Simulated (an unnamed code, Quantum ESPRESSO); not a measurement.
# 1T-ZrS2, 1 layer against a metal electrode: the far face's level over the Fermi level at a withheld member of a series

Method. Quantum ESPRESSO 7.5, PBE, GBRV ultrasoft. The slab is relaxed neutral under PBE-D3(BJ), then held. ESM with bc3: vacuum below and a metal electrode about 6 Å above the top atoms. Fermi-Dirac smearing of 0.004 Ry and a dense mesh. Charges are set per cell from the starting area. The series steps the charge of the slab (positive: electrons removed).

| charge of the slab | far face's level over the Fermi level (eV) |
| --- | --- |
| 1 ×10¹³ e/cm² | 6.4025 |
| 2 ×10¹³ e/cm² | 6.4579 |
| 3 ×10¹³ e/cm² | 6.4938 |
| 4.5 ×10¹³ e/cm² | 6.5357 |
| 6 ×10¹³ e/cm² | 6.5612 |
| 7 ×10¹³ e/cm² | 6.5695 |

One more run was made and is withheld. What is the far face's level over the Fermi level at 8 ×10¹³ e/cm²?

By hand: The rows at 6 ×10¹³ e/cm² and 7 ×10¹³ e/cm² give a slope of (6.5695 − (6.5612))/(7 − (6)) = 0.0083, so a straight line gives 6.5778 eV. A parabola through these and the row at 4.5 ×10¹³ e/cm² gives 6.5708 eV.

What the calculation gave: 6.5802 eV. The line misses by −0.0024 and the parabola by −0.0094 eV. The line does better here.

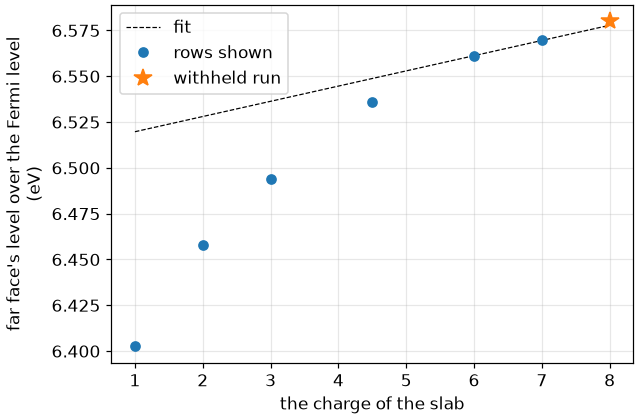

The rows shown, the fit and the withheld run.

Caveats: Vacuum fills the gap; ions don't answer the charge; added electrons can spill towards the electrode at the most negative charges. Charges count on the starting cell, which the relaxation changed by some per cent. Members without a usable value, or on the other side of zero field or charge, are not listed.

Wall times in the study that this comes from, which may hold more runs than are used here (Quantum ESPRESSO's pw.x, SCF, PBE, ZrS2, 3 atoms, k-mesh 24×24×1, cutoff 40 Ry): 10 runs, 67 s to 2 min each, on 4 MPI ranks of Arm Neoverse V2, shared host.
